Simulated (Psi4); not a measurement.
**UHSE06/aug-cc-pVDZ run of C2H5Si (SMILES C=C[SiH2])**

What is the vertical doublet–quartet gap of C2H5Si at UHSE06/aug-cc-pVDZ? 

Program for the calculation: Psi4 1.11.

2 further runs of the same task are left out: 1 that didn't finish, 1 set aside as unsound or not needed.

### Step 1. The system as given

C2H5Si has 8 atoms, charge 0, and is taken as a doublet. As SMILES, `C=C[SiH2]`. Geometry: relaxed at PBE0-D4/def2-TZVP.

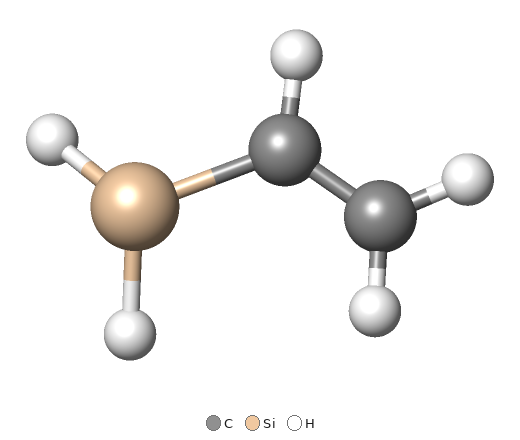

Viewed from a chosen angle; carbon grey, silicon light orange, hydrogen white.

### Step 2. The energy at UHSE06/aug-cc-pVDZ

c2h5si.py reads:

```python
import psi4

psi4.set_memory(1600000000)
psi4.set_num_threads(1)
psi4.core.set_output_file('output.dat', False)

geom = psi4.geometry("""
0 2
C     -0.408600     0.930200    -0.877900
C     -0.357700     0.348900     0.326600
Si     0.886400    -0.913500     0.807600
H      0.266200     0.644900    -1.679900
H     -1.129000     1.708400    -1.111700
H     -1.056700     0.689200     1.089200
H      1.531500    -1.544100    -0.375100
H      0.360000    -1.921200     1.765400
symmetry c1
no_reorient
no_com
""")

psi4.set_options({
    'basis': 'aug-cc-pVDZ',
    'reference': 'uks',
    'puream': True,
    'e_convergence': 1e-09,
    'd_convergence': 1e-08,
    'scf_type': 'pk',
    'dft_radial_points': 99,
    'dft_spherical_points': 590,
    'maxiter': 200,
})

energy_value = psi4.energy("HSE06")
print(f'HSE06 energy: {energy_value:.10f} Eh')
```

On the command line:

```
python c2h5si.py
```

output.dat:

```text
[...]
  Running in c1 symmetry.
[...]
  Nuclear repulsion =   90.643212233150905
[...]
  Multiplicity = 2
[...]
  Nalpha       = 16
  Nbeta        = 15
[...]
    Number of basis functions: 118
[...]
   @UKS iter   1:  -367.86789510054240   -5.93872e-02   7.84283e-03 ADIIS/DIIS
[...]
   @UKS iter  16:  -368.43742656898286   -1.77351e-11   3.18317e-09 DIIS
[...]
   @S^2 Observed:                7.634695078E-01
[...]
    Orbital Energies [Eh]
    ---------------------
    Alpha Occupied:
       1A    -66.260383     2A    -10.235360     3A    -10.226181
       4A     -5.323429     5A     -3.660973     6A     -3.655486
       7A     -3.655166     8A     -0.783108     9A     -0.599239
      10A     -0.520252    11A     -0.459095    12A     -0.409128
      13A     -0.346454    14A     -0.326369    15A     -0.301463
      16A     -0.197382
    Alpha Virtual:
      17A     -0.031582    18A     -0.009577    19A      0.005041
      20A      0.010034    21A      0.016488    22A      0.029008
      23A      0.030117    24A      0.041509    25A      0.051622
[...]
  @UKS Final Energy:  -368.43742656898286
   => Energetics <=
    Nuclear Repulsion Energy =             90.6432122331509049
    One-Electron Energy =                -686.0675186053026664
    Two-Electron Energy =                 252.7177116774836634
    DFT Exchange-Correlation Energy =     -25.7308318743147844
    Empirical Dispersion Energy =           0.0000000000000000
    VV10 Nonlocal Energy =                  0.0000000000000000
    Total Energy =                       -368.4374265689828576
[...]
 Multipole Moments:
 ------------------------------------------------------------------------------------
     Multipole            Electronic (a.u.)      Nuclear  (a.u.)        Total (a.u.)
 ------------------------------------------------------------------------------------
 L = 1.  Multiply by 2.5417464519 to convert [e a0] to [Debye]
 Dipole X            :        -14.8838112           14.7092502           -0.1745610
 Dipole Y            :         10.6496500          -10.4637915            0.1858585
 Dipole Z            :        -14.6422951           14.5253799           -0.1169152
 Magnitude           :                                                    0.2805069
[...]
```

Standard output:

```text
HSE06 energy: -368.4374265690 Eh
```

Wall time 3.1 min (1 thread of AMD EPYC 7R43 (Zen 3), shared host); peak memory 0.99 GiB.

### Step 3. The quartet

c2h5si.json reads:

```json
{
 "schema_name": "qcschema_input",
 "schema_version": 1,
 "molecule": {
  "schema_name": "qcschema_molecule",
  "schema_version": 2,
  "symbols": ["C", "C", "Si", "H", "H", "H", "H", "H"],
  "geometry": [-0.77214209, 1.75782324, -1.65899056, -0.67595503, 0.65932544, 0.61718455, 1.67505324, -1.72626481, 1.52614282, 0.50304509, 1.21868438, -3.17455092, -2.13350079, 3.22840811, -2.10080853, -1.9968736, 1.30239925, 2.05828969, 2.89411556, -2.91792611, -0.70883627, 0.6803014, -3.63054183, 3.3361225],
  "molecular_charge": 0,
  "molecular_multiplicity": 4,
  "fix_symmetry": "c1"
 },
 "driver": "energy",
 "model": {
  "method": "hse06",
  "basis": "aug-cc-pVDZ"
 },
 "keywords": {
  "reference": "uks",
  "puream": true,
  "e_convergence": 1e-09,
  "d_convergence": 1e-08,
  "scf_type": "pk",
  "dft_radial_points": 99,
  "dft_spherical_points": 590,
  "maxiter": 200,
  "scf_properties": ["WIBERG_LOWDIN_INDICES", "DIPOLE", "MAYER_INDICES"]
 }
}
```

On the command line:

```
psi4 --qcschema c2h5si.json -n 1 --memory 1600MB
```

stdout:

```text
[...]
  Running in c1 symmetry.
[...]
  Nuclear repulsion =   90.643212348137254
[...]
  Multiplicity = 4
[...]
  Nalpha       = 17
  Nbeta        = 14
[...]
    Number of basis functions: 118
[...]
   @UKS iter   1:  -367.47320510490266    3.35303e-01   8.63405e-03 DIIS/ADIIS
[...]
   @UKS iter  15:  -368.26998814560818    1.25056e-12   3.79692e-09 DIIS
[...]
   @S^2 Observed:                3.759239659E+00
[...]
    Orbital Energies [Eh]
    ---------------------
    Alpha Occupied:
       1A    -66.264521     2A    -10.240063     3A    -10.238862
       4A     -5.326873     5A     -3.664734     6A     -3.658756
       7A     -3.658535     8A     -0.826954     9A     -0.619919
      10A     -0.531518    11A     -0.474586    12A     -0.422743
      13A     -0.377252    14A     -0.347064    15A     -0.336329
      16A     -0.216026    17A     -0.118668
    Alpha Virtual:
      18A     -0.016035    19A      0.001625    20A      0.005252
      21A      0.011954    22A      0.020832    23A      0.025131
      24A      0.038147    25A      0.045524    26A      0.053423
[...]
  @UKS Final Energy:  -368.26998814560818
   => Energetics <=
    Nuclear Repulsion Energy =             90.6432123481372543
    One-Electron Energy =                -685.6395066121224318
    Two-Electron Energy =                 252.5027930683377519
    DFT Exchange-Correlation Energy =     -25.7764869499607414
    Empirical Dispersion Energy =           0.0000000000000000
    VV10 Nonlocal Energy =                  0.0000000000000000
    Total Energy =                       -368.2699881456081812
[...]
 Multipole Moments:
 ------------------------------------------------------------------------------------
     Multipole            Electronic (a.u.)      Nuclear  (a.u.)        Total (a.u.)
 ------------------------------------------------------------------------------------
 L = 1.  Multiply by 2.5417464519 to convert [e a0] to [Debye]
 Dipole X            :          0.9207933           -1.2933106           -0.3725173
 Dipole Y            :         -0.1876738            0.4620065            0.2743327
 Dipole Z            :          1.5016921           -1.5687223           -0.0670302
 Magnitude           :                                                    0.4674618
[...]
```

The result, in JSON:

```text
{
 "driver": "energy",
 "model": {
  "method": "hse06",
  "basis": "aug-cc-pVDZ"
 },
 "success": true,
 "return_result": -368.2699881456082,
 "properties": {
  "calcinfo_nbasis": 118,
  "calcinfo_nmo": 118,
  "calcinfo_nalpha": 17,
  "calcinfo_nbeta": 14,
  "calcinfo_natom": 8,
  "nuclear_repulsion_energy": 90.64321234813725,
  "return_energy": -368.2699881456082,
  "scf_one_electron_energy": -685.6395066121224,
  "scf_two_electron_energy": 252.50279306833775,
  "scf_xc_energy": -25.77648694996074,
  "scf_dipole_moment": [-0.3725172557584405, 0.27433267453776666, -0.06703019881784256],
  "scf_total_energy": -368.2699881456082,
  "scf_iterations": 15
 }
}
```

It took 2.8 min on 1 thread of AMD EPYC 7R43 (Zen 3), shared host; peak memory 1 GiB.

### Step 4. What came out

At UHSE06/aug-cc-pVDZ:

| quantity | value |
| --- | --- |
| doublet: total energy | -368.43743 Eh |
| doublet: dipole moment | 0.71 D |
| doublet: HOMO energy (highest over α and β) | -5.37 eV |
| doublet: LUMO energy (lowest over α and β) | -2.77 eV |
| doublet: ⟨S²⟩ | 0.763 |
| quartet: total energy | -368.26999 Eh |
| quartet: dipole moment | 1.19 D |
| quartet: HOMO energy (highest over α and β) | -3.23 eV |
| quartet: ⟨S²⟩ | 3.759 |
| vertical energy of the quartet above the doublet | 4.556 eV |

In words: At this shape the quartet lies 4.56 eV (105 kcal/mol) above the doublet.
